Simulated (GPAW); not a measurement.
# Work function of B/Cu(100) at several levels, part 2 of 3

Wanted: work functions and dipole of B/Cu(100), with the cost of each level.

GPAW 26.7.0; GPAW, PAW setups; slab in vacuum, relaxation (the session's first sound run).

So far, upper work function (eV): step 2 (relaxation, PBE, GPAW) 5.73; step 3 (the slab's potential, PBE, GPAW) 5.73; step 4 (OptPBE vdW: xc = "optPBE-vdW", GPAW, PAW setups, GPAW) 5.86.

### Step 5. Self-consistent run: xc = "LDA"

The same geometry under LDA, to see how far the functional moves the levels against the vacuum.

Contents of run.py:

```python
import json
import numpy as np
from ase import Atoms
from gpaw import GPAW, PW

slab = Atoms(
    ['Cu', 'Cu', 'Cu', 'Cu', 'B'],
    positions=[
        [1.27633, 1.27633, 8.00000],
        [0.00000, 0.00000, 9.80500],
        [1.27633, 1.27633, 11.64250],
        [0.00000, -0.00000, 13.51181],
        [0.00000, 0.00000, 15.49044]],
    cell=[[2.55266, 0.0, 0.0], [0.0, 2.55266, 0.0], [0.0, 0.0, 23.575]],
    pbc=[True, True, False])

slab.calc = GPAW(mode=PW(500), xc='LDA', kpts={'size': (12, 12, 1), 'gamma': True},
                 occupations={'name': 'fermi-dirac', 'width': 0.1}, nbands='200%',
                 convergence={'density': 1e-05}, maxiter=200,
                 poissonsolver={'dipolelayer': 'xy'},
                 symmetry={'tolerance': 1e-3}, txt='slab.txt')
result = {}
energy = slab.get_potential_energy()
fermi = slab.calc.get_fermi_level()
v = slab.calc.get_electrostatic_potential().mean((0, 1)) - fermi
n = slab.calc.get_pseudo_density().mean((0, 1))
L = slab.cell[2, 2]
z = np.arange(len(v)) * L / len(v)
low, high = slab.positions[:, 2].min(), slab.positions[:, 2].max()
below, above = np.interp([low - 5.8, high + 5.8], z, v)
slopes = [np.interp(x, z, np.gradient(v, z)) for x in (low - 5.8, high + 5.8)]
eps = np.array([[slab.calc.get_eigenvalues(k, s) for k in range(len(slab.calc.get_ibz_k_points()))]
                for s in range(slab.calc.get_number_of_spins())]) - fermi
top, bottom = eps[eps < 0].max(), eps[eps > 0].min()
dipole = slab.get_dipole_moment()[2]
print(f'energy {energy:.4f} eV, Fermi level {fermi:.4f} eV, dipole {dipole:.5f} e A')
print(f'potential 5.8 A off the faces, from the Fermi level: lower {below:.4f} eV, upper {above:.4f} eV')
print(f'slope of the potential there: lower {slopes[0]:.5f}, upper {slopes[1]:.5f} eV/A')
print(f'nearest levels on the mesh: {top:.4f} and {bottom:.4f} eV')
print('magnetic moment', round(slab.get_magnetic_moment(), 3))
result.update(energy=energy, fermi=fermi, dipole=dipole, below=below, above=above, slopes=slopes, edges=[top, bottom],
              z=z.tolist(), v=v.tolist(), n=n.tolist(), positions=slab.positions.tolist(),
              forces=slab.get_forces(apply_constraint=False).tolist(), moments=slab.get_magnetic_moments().tolist())
json.dump(result, open('result.json', 'w'))
```

Command:

```bash
OMP_NUM_THREADS=1 OPENBLAS_NUM_THREADS=1 python run.py
```

Output:

```text
energy -21.4073 eV, Fermi level -0.6268 eV, dipole -0.03658 e A
potential 5.8 A off the faces, from the Fermi level: lower 4.9070 eV, upper 5.9224 eV
slope of the potential there: lower 0.00003, upper -0.00010 eV/A
nearest levels on the mesh: -0.0035 and 0.0887 eV
magnetic moment 0.0
```

Wall time 2.7 min (1 thread of Arm Neoverse V2, shared host); peak memory 0.27 GiB.

This step gave:

```yaml
dipole_along_the_normal: -0.03658 e·Å
levels_nearest_the_fermi_level_on_the_mesh: -0.003464, 0.08866 eV from the Fermi level
upper_work_function: 5.922 eV
lower_work_function: 4.907 eV
```

The electrostatic potential energy of an electron (without an applied field's), less the Fermi level, planar mean oscillates, so the rows of the table below give means over windows of 1.89 Å about each position, cut where the curve ends. Its maxima inside the range that stand out by 2 % of the span (Å: eV): 8.9: -1.09, 10.8: -0.896, 12.5: -0.799, 14.6: 1.55. Its minima: 8.0: -15.4, 9.8: -15.7, 11.6: -15.5, 13.5: -15.8, 15.5: -12.0.

Table of electrostatic potential energy of an electron (without an applied field's), less the Fermi level, planar mean by z; means over each step:

```
z (Å)  electrostatic potential energy of an electron (without an applied field's), less the Fermi level, planar mean (eV)
 0.94                                                                                                                4.96
 2.83                                                                                                                4.91
 4.73                                                                                                                4.89
 6.62                                                                                                                2.49
 8.51                                                                                                               -7.50
10.40                                                                                                               -7.52
12.29                                                                                                               -7.38
14.18                                                                                                               -5.50
16.07                                                                                                               -1.96
17.96                                                                                                                5.84
19.85                                                                                                                5.92
21.74                                                                                                                5.92
```

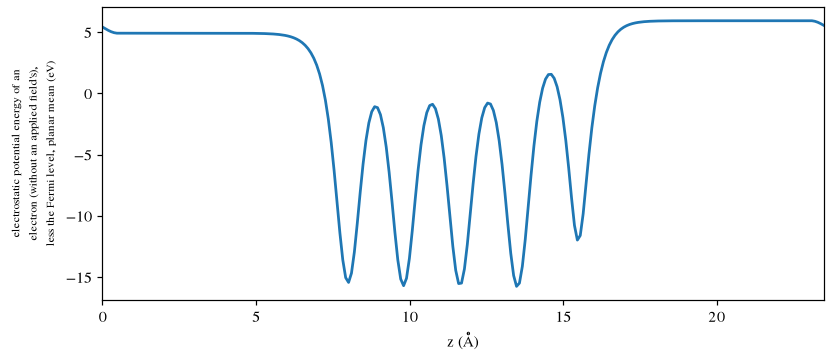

Electrostatic potential energy of an electron (without an applied field's), less the Fermi level, planar mean, plotted against z.

The upper face's work function is 5.922 eV, against 5.725 eV in the first plane-wave PBE run at this geometry.

### Step 6. Self-consistent run: xc = "vdW-DF2"

The same geometry under vdW-DF2, to see how far the functional moves the levels against the vacuum (the van der Waals functionals take revPBE setups).

run.py: that of step 5 with these lines changed.

```diff
@@ -16,3 +16,3 @@
 
-slab.calc = GPAW(mode=PW(500), xc='LDA', kpts={'size': (12, 12, 1), 'gamma': True},
+slab.calc = GPAW(mode=PW(500), xc='vdW-DF2', kpts={'size': (12, 12, 1), 'gamma': True},
                  occupations={'name': 'fermi-dirac', 'width': 0.1}, nbands='200%',
```

Output:

```text
energy -246.7416 eV, Fermi level -0.4574 eV, dipole -0.03930 e A
potential 5.8 A off the faces, from the Fermi level: lower 4.9155 eV, upper 6.0064 eV
slope of the potential there: lower -0.00041, upper 0.00007 eV/A
nearest levels on the mesh: -0.0010 and 0.0895 eV
magnetic moment 0.0
```

The job ended after 5.5 min (1 thread; peak memory 0.4 GiB).

Numbers from this step:

```
dipole along the normal                    : -0.03930 e·Å
levels nearest the Fermi level on the mesh : -9.61e-4, 0.08954 eV from the Fermi level
upper work function                        : 6.006 eV
lower work function                        : 4.916 eV
```

The electrostatic potential energy of an electron (without an applied field's), less the Fermi level, planar mean oscillates, so the rows of the table below give means over windows of 1.89 Å about each position, cut where the curve ends. Its maxima inside the range that stand out by 2 % of the span (Å: eV): 8.9: -1.85, 10.8: -1.64, 12.5: -1.52, 14.6: 1.06. Its minima: 8.0: -15.8, 9.8: -16.2, 11.6: -16.0, 13.5: -16.2, 15.5: -11.9.

Electrostatic potential energy of an electron (without an applied field's), less the Fermi level, planar mean against z; means over each step:

```
z (Å)  electrostatic potential energy of an electron (without an applied field's), less the Fermi level, planar mean (eV)
 0.94                                                                                                                4.97
 2.83                                                                                                                4.91
 4.73                                                                                                                4.89
 6.62                                                                                                                2.30
 8.51                                                                                                               -8.07
10.40                                                                                                               -8.14
12.29                                                                                                               -7.98
14.18                                                                                                               -5.95
16.07                                                                                                               -1.92
17.96                                                                                                                5.90
19.85                                                                                                                6.01
21.74                                                                                                                6.01
```

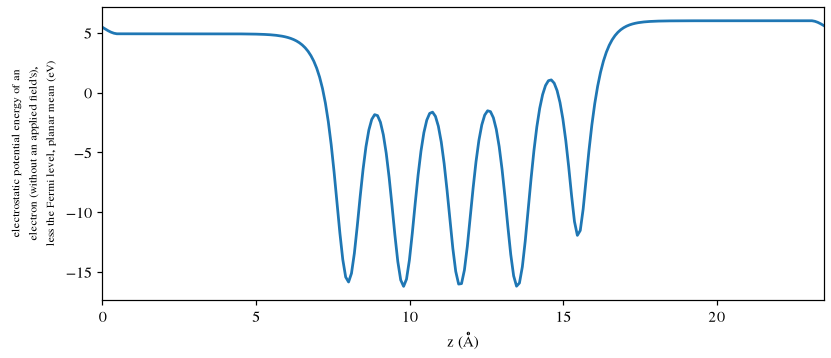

Electrostatic potential energy of an electron (without an applied field's), less the Fermi level, planar mean against z.

The upper face's work function is 6.006 eV, against 5.725 eV in the first plane-wave PBE run at this geometry.

### Step 7. Self-consistent run: xc = "revPBE"

The same geometry under revPBE, to see how far the functional moves the levels against the vacuum.

run.py: that of step 6 with these lines changed.

```diff
@@ -16,3 +16,3 @@
 
-slab.calc = GPAW(mode=PW(500), xc='vdW-DF2', kpts={'size': (12, 12, 1), 'gamma': True},
+slab.calc = GPAW(mode=PW(500), xc='revPBE', kpts={'size': (12, 12, 1), 'gamma': True},
                  occupations={'name': 'fermi-dirac', 'width': 0.1}, nbands='200%',
```

Output:

```text
energy -15.6268 eV, Fermi level -0.1925 eV, dipole -0.04466 e A
potential 5.8 A off the faces, from the Fermi level: lower 4.3947 eV, upper 5.6340 eV
slope of the potential there: lower -0.00005, upper -0.00008 eV/A
nearest levels on the mesh: -0.0168 and 0.0875 eV
magnetic moment 0.0
```

The job ended after 2.8 min (1 thread; peak memory 0.27 GiB).

Numbers from this step:

```
dipole along the normal                    : -0.04466 e·Å
levels nearest the Fermi level on the mesh : -0.01682, 0.08753 eV from the Fermi level
upper work function                        : 5.634 eV
lower work function                        : 4.395 eV
```

The electrostatic potential energy of an electron (without an applied field's), less the Fermi level, planar mean oscillates, so the rows of the table below give means over windows of 1.89 Å about each position, cut where the curve ends. Its maxima inside the range that stand out by 2 % of the span (Å: eV): 8.9: -1.70, 10.8: -1.50, 12.5: -1.40, 14.6: 1.14, 20.6: 5.63. Its minima: 8.0: -15.9, 9.8: -16.2, 11.6: -16.0, 13.5: -16.3, 15.5: -12.2.

The electrostatic potential energy of an electron (without an applied field's), less the Fermi level, planar mean by z; means over each step:

```
z (Å)  electrostatic potential energy of an electron (without an applied field's), less the Fermi level, planar mean (eV)
 0.94                                                                                                                4.46
 2.83                                                                                                                4.39
 4.73                                                                                                                4.37
 6.62                                                                                                                1.96
 8.51                                                                                                               -8.05
10.40                                                                                                               -8.08
12.29                                                                                                               -7.94
14.18                                                                                                               -5.96
16.07                                                                                                               -2.18
17.96                                                                                                                5.55
19.85                                                                                                                5.63
21.74                                                                                                                5.63
```

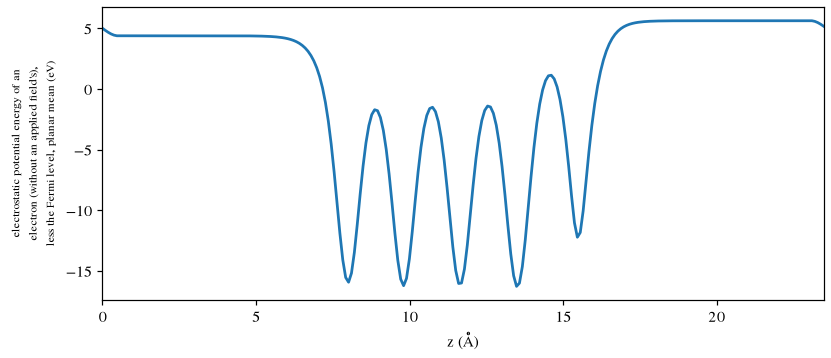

Electrostatic potential energy of an electron (without an applied field's), less the Fermi level, planar mean against z.

The upper face's work function is 5.634 eV, against 5.725 eV in the first plane-wave PBE run at this geometry.

### Step 8. Self-consistent run: xc = "RPBE"

The same geometry under RPBE, to see how far the functional moves the levels against the vacuum.

run.py: that of step 7 with these lines changed.

```diff
@@ -16,3 +16,3 @@
 
-slab.calc = GPAW(mode=PW(500), xc='revPBE', kpts={'size': (12, 12, 1), 'gamma': True},
+slab.calc = GPAW(mode=PW(500), xc='RPBE', kpts={'size': (12, 12, 1), 'gamma': True},
                  occupations={'name': 'fermi-dirac', 'width': 0.1}, nbands='200%',
```

Output:

```text
energy -15.2456 eV, Fermi level -0.1685 eV, dipole -0.04544 e A
potential 5.8 A off the faces, from the Fermi level: lower 4.3699 eV, upper 5.6308 eV
slope of the potential there: lower -0.00006, upper -0.00006 eV/A
nearest levels on the mesh: -0.0174 and 0.0888 eV
magnetic moment 0.0
```

The job ended after 2.7 min (1 thread; peak memory 0.27 GiB).

This step gave:

```
dipole along the normal                    : -0.04544 e·Å
levels nearest the Fermi level on the mesh : -0.01740, 0.08876 eV from the Fermi level
upper work function                        : 5.631 eV
lower work function                        : 4.370 eV
```

The upper face's work function is 5.631 eV, against 5.725 eV in the first plane-wave PBE run at this geometry.

### Step 9. Real-space grid: mode = "fd"

A real-space grid is a second complete basis, so it checks the plane-wave result.

run.py: that of step 8 with these lines changed.

```diff
@@ -3,3 +3,3 @@
 from ase import Atoms
-from gpaw import GPAW, PW
+from gpaw import GPAW
 
@@ -16,3 +16,3 @@
 
-slab.calc = GPAW(mode=PW(500), xc='RPBE', kpts={'size': (12, 12, 1), 'gamma': True},
+slab.calc = GPAW(mode='fd', h=0.18, xc='PBE', kpts={'size': (12, 12, 1), 'gamma': True},
                  occupations={'name': 'fermi-dirac', 'width': 0.1}, nbands='200%',
```

Output:

```text
energy -17.6954 eV, Fermi level -5.1344 eV, dipole -0.04247 e A
potential 5.8 A off the faces, from the Fermi level: lower 4.5447 eV, upper 5.7241 eV
slope of the potential there: lower -0.00004, upper 0.00001 eV/A
nearest levels on the mesh: -0.0124 and 0.0882 eV
magnetic moment 0.0
```

Run time: 11 min. Hardware: 1 thread; peak memory 1.2 GiB.

This step gave:

| Quantity | Value |
| --- | --- |
| dipole along the normal | -0.04247 e·Å |
| levels nearest the Fermi level on the mesh | -0.01240, 0.08820 eV from the Fermi level |
| upper work function | 5.724 eV |
| lower work function | 4.545 eV |

The electrostatic potential energy of an electron (without an applied field's), less the Fermi level, planar mean oscillates, so the rows of the table below give means over windows of 1.88 Å about each position, cut where the curve ends. Its maxima inside the range that stand out by 2 % of the span (Å: eV): 8.9: -1.58, 10.7: -1.36, 12.6: -1.26, 14.6: 1.25. Its minima: 8.0: -15.8, 9.8: -16.1, 11.6: -16.0, 13.5: -16.2, 15.4: -12.0.

The electrostatic potential energy of an electron (without an applied field's), less the Fermi level, planar mean by z; means over each step:

```
z (Å)  electrostatic potential energy of an electron (without an applied field's), less the Fermi level, planar mean (eV)
 0.94                                                                                                                4.56
 2.82                                                                                                                4.54
 4.70                                                                                                                4.53
 6.58                                                                                                                2.32
 8.46                                                                                                               -7.88
10.34                                                                                                               -7.92
12.22                                                                                                               -7.79
14.10                                                                                                               -6.12
15.98                                                                                                               -2.53
17.86                                                                                                                5.61
19.74                                                                                                                5.72
21.62                                                                                                                5.72
```

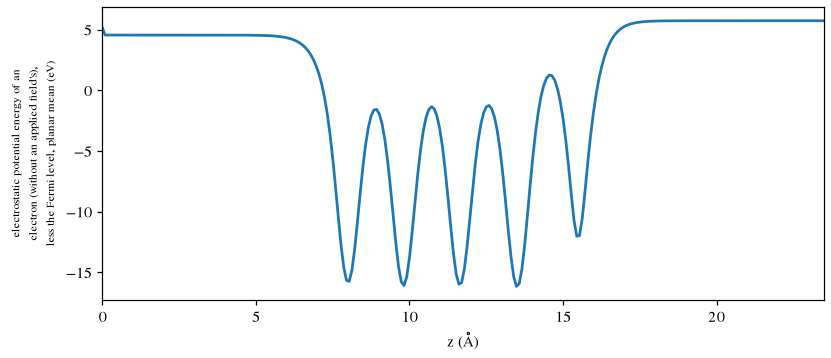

Electrostatic potential energy of an electron (without an applied field's), less the Fermi level, planar mean against z.

The upper face's work function is 5.724 eV, against 5.725 eV in the first plane-wave PBE run at this geometry.

### Step 10. Atomic orbitals: mode = "lcao"

Atom-centred orbitals end a few angstrom from the surface, which tests how much the density's tail matters.

run.py: that of step 9 with these lines changed.

```diff
@@ -16,4 +16,4 @@
 
-slab.calc = GPAW(mode='fd', h=0.18, xc='PBE', kpts={'size': (12, 12, 1), 'gamma': True},
-                 occupations={'name': 'fermi-dirac', 'width': 0.1}, nbands='200%',
+slab.calc = GPAW(mode='lcao', basis='dzp', h=0.18, xc='PBE', kpts={'size': (12, 12, 1), 'gamma': True},
+                 occupations={'name': 'fermi-dirac', 'width': 0.1}, nbands='120%',
                  convergence={'density': 1e-05}, maxiter=200,
```

Output:

```text
energy -16.3992 eV, Fermi level -4.9542 eV, dipole -0.05301 e A
potential 5.8 A off the faces, from the Fermi level: lower 4.2182 eV, upper 5.6902 eV
slope of the potential there: lower 0.00000, upper 0.00000 eV/A
nearest levels on the mesh: -0.0564 and 0.0505 eV
magnetic moment 0.0
```

It took 4.3 min on 1 thread; peak memory 0.31 GiB.

Numbers from this step:

```
dipole along the normal                    : -0.05301 e·Å
levels nearest the Fermi level on the mesh : -0.05644, 0.05054 eV from the Fermi level
upper work function                        : 5.690 eV
lower work function                        : 4.218 eV
```

The upper face's work function is 5.690 eV, against 5.725 eV in the first plane-wave PBE run at this geometry.

(Part 2 of 3 ends here.)

[Logs are printed without paths, hosts, clocks, repeated set-up lines and the standing remarks that a program may print on its own settings, such as how far it seeks lower states.]

[Hosts, paths, dates, database ids (printed as entryN), source tags and the programs' standing remarks are cut or masked in the printed files.]
